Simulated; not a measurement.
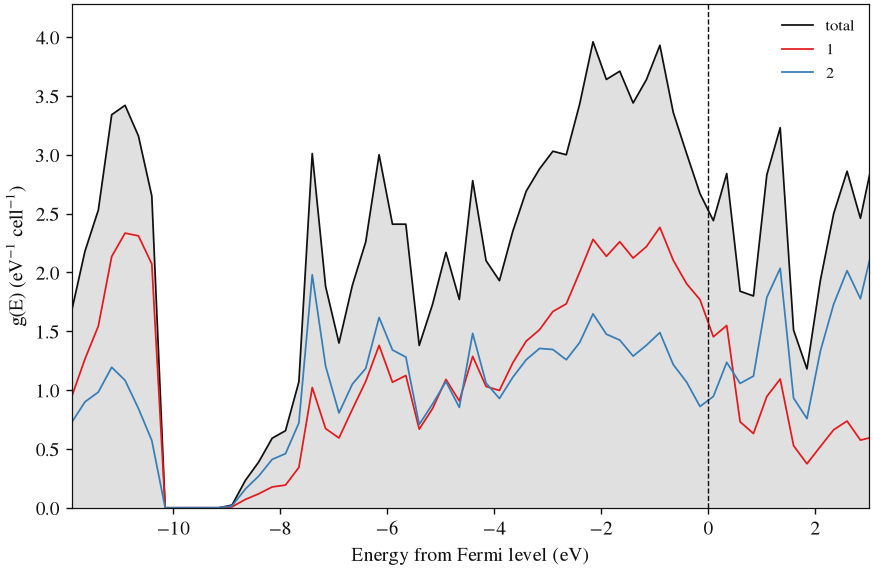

Density of states. Energies are counted from the Fermi level. The partial curves are projected on Löwdin-orthogonalised atomic shells.

Structure: Ga₄As₃, space group R-3m, 7 atoms in the cell, a structure borrowed from another compound.

DFT with r2SCAN, PAW plane waves, no spin polarisation, 8×8×8 k mesh, 500 eV cutoff, Fermi-Dirac smearing of 0.1 eV.

The numbered curves are projections. Which is which? The candidates: As, Ga.

1 is As; 2 is Ga.

What is the density of states at the Fermi level?

It is a metal. The density of states at the Fermi level is about 2.6 per eV and cell (mean within 0.25 eV), or 0.36 per atom.

The structure was built from a prototype or by substitution, so it need not be a known phase. The atoms aren't at rest in this cell (largest force 0.8 eV/Å), so the relaxed material can differ.

Timing: the run behind this (7 atoms in its input) took 2.2 min of wall time on one thread (processor not recorded). The program was a development build.
